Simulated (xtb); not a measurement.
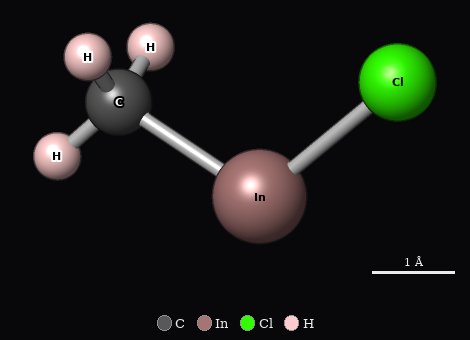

**Figure 1.** The structure as given in the input (ball-and-stick view, seen at a tilt). Sticks mark near contacts.

## Energy and gradient calculation, with input and output: CH₃ClIn

System: CH₃ClIn, multiplicity 2.
Method: GFN-FF (xtb 6.7.1).

The geometry comes from this level: PBE0-D4/def2-TZVP.

### Input file (input.xyz)
```
6
start
C      0.74050    -0.19510    -0.31640
In    -1.03160     1.11680    -0.12010
Cl    -2.64930     0.22390     1.38450
H      0.36600    -1.15630    -0.66890
H      1.45730     0.23510    -1.01130
H      1.15900    -0.28840     0.68600
```

Hardware: 1 thread of Intel Xeon (Sapphire Rapids), 192 GiB of memory available, shared host.

Launched with:
```bash
xtb input.xyz --uhf 1 --grad --gfnff > xtb.out 2> xtb.err
```

### Log
```
* xtb version 6.7.1
   ID    Z sym.   atoms
    1    6 C      1
    2   49 In     2
    3   17 Cl     3
    4    1 H      4-6

           -------------------------------------------------
          |                Calculation Setup                |
           -------------------------------------------------

          program call               : xtb input.xyz --uhf 1 --grad --gfnff
          coordinate file            : input.xyz
          omp threads                :                     1

          ==================== Thresholds ====================
          CN  :   150.00000
          rep :   500.00000
          disp:  2500.00000
          HB1 :   250.00000
          HB2 :   450.00000

          Pauling EN used:
          Z : 1  EN :  2.20
          Z : 6  EN :  2.55
          Z :17  EN :  3.16
          Z :49  EN :  1.78
          electric field strengths (au): 0.000

           -------------------------------------------------
          |           Force Field Initialization            |
           -------------------------------------------------

          distances ...
          ----------------------------------------
          generating topology and atomic info file ...
          pair mat ...
          computing topology distances matrix with Floyd-Warshall algo ...
          making topology EEQ charges ...
          #fragments for EEQ constrain: 1
          ----------------------------------------
          generating topology and atomic info file ...
          pair mat ...
          computing topology distances matrix with Floyd-Warshall algo ...
          making topology EEQ charges ...
          #fragments for EEQ constrain: 1
          rings ...
          # BATM   6
          # H in HB   0

  atom   neighbors  erfCN metchar sp-hybrid imet pi  qest     coordinates
    1  C       4    3.47   0.00         3    0    0  -0.071    1.399342   -0.368686   -0.597909
    2  In      2    1.89   0.07         1    1    0   0.109   -1.949441    2.110446   -0.226956
    3  Cl      1    0.97   0.00         0    0    0  -0.169   -5.006451    0.423110    2.616326
    4  H       1    0.97   0.01         0    0    0   0.043    0.691640   -2.185090   -1.264038
    5  H       1    0.97   0.00         0    0    0   0.043    2.753898    0.444275   -1.911080
    6  H       1    0.97   0.01         0    0    0   0.043    2.190193   -0.544997    1.296352

          #atoms :   6
          #bonds :   5
          #angl  :   7
          #tors  :   3
          #nmol  :   1
          #optfrag :   1
           -------------------------------------------------
          |                   G F N - F F                   |
          |          A general generic force-field          |
          |                  Version 1.0.3                  |
           -------------------------------------------------
          Number of HB bonds (bound hydrogen)     0
          Number of HB bonds (unbound hydrogen)   0
          Number of XB bonds                      0

 E+G (total)                   0 d,  0 h,  0 min,  0.000 sec
 distance/D3 list               ...        0 min,  0.000 sec (  1.271%)
 non bonded repulsion           ...        0 min,  0.000 sec ( 14.028%)
 dCN                            ...        0 min,  0.000 sec (  2.126%)
 EEQ energy and q               ...        0 min,  0.000 sec (  8.622%)
 D3                             ...        0 min,  0.000 sec ( 11.068%)
 EEQ gradient                   ...        0 min,  0.000 sec (  6.837%)
 bonds                          ...        0 min,  0.000 sec (  7.220%)
 bend and torsion               ...        0 min,  0.000 sec (  9.547%)
 bonded ATM                     ...        0 min,  0.000 sec (  3.372%)
 HB/XB (incl list setup)        ...        0 min,  0.000 sec (  9.764%)

         :::::::::::::::::::::::::::::::::::::::::::::::::::::
         ::                     SUMMARY                     ::
         :::::::::::::::::::::::::::::::::::::::::::::::::::::
         :: total energy              -0.651904616450 Eh    ::
         :: gradient norm              0.033320047439 Eh/a0 ::
         ::.................................................::
         :: bond energy               -0.673869279267 Eh    ::
         :: angle energy               0.005130628771 Eh    ::
         :: torsion energy             0.000118542076 Eh    ::
         :: repulsion energy           0.028365653973 Eh    ::
         :: electrostat energy        -0.009404111549 Eh    ::
         :: dispersion energy         -0.002221531102 Eh    ::
         :: HB energy                  0.000000000000 Eh    ::
         :: XB energy                  0.000000000000 Eh    ::
         :: bonded atm energy         -0.000024519353 Eh    ::
         :: external energy            0.000000000000 Eh    ::
         :: add. restraining           0.000000000000 Eh    ::
         :: total charge              -0.000000000000 e     ::
         :::::::::::::::::::::::::::::::::::::::::::::::::::::

           -------------------------------------------------
          |                Property Printout                |
           -------------------------------------------------

molecular dipole:
                 x           y           z       tot (Debye)
 q only:        0.794       0.096      -0.522       2.427

           -------------------------------------------------
          | TOTAL ENERGY               -0.651904616450 Eh   |
          | GRADIENT NORM               0.033320047439 Eh/α |
           -------------------------------------------------
########################################################################
[WARNING] Runtime exception occurred
-1- gfnff_setup: Could not read topology file.
########################################################################

------------------------------------------------------------------------
------------------------------------------------------------------------
 total:
 *  cpu-time:     0 d,  0 h,  0 min,  0.002 sec
 * ratio c/w:     0.999 speedup
 SCF:
 *  cpu-time:     0 d,  0 h,  0 min,  0.000 sec
 * ratio c/w:     0.997 speedup
```

### Standard error
```
normal termination of xtb
```

### Key numbers

| quantity | value |
| --- | --- |
| outcome | converged |
| total energy | −0.651905 hartree |
| dispersion energy | −0.002222 hartree |
| largest force | 1.172 eV/Å |
| dipole moment | 2.43 D |
| peak memory | 0.072 GiB |
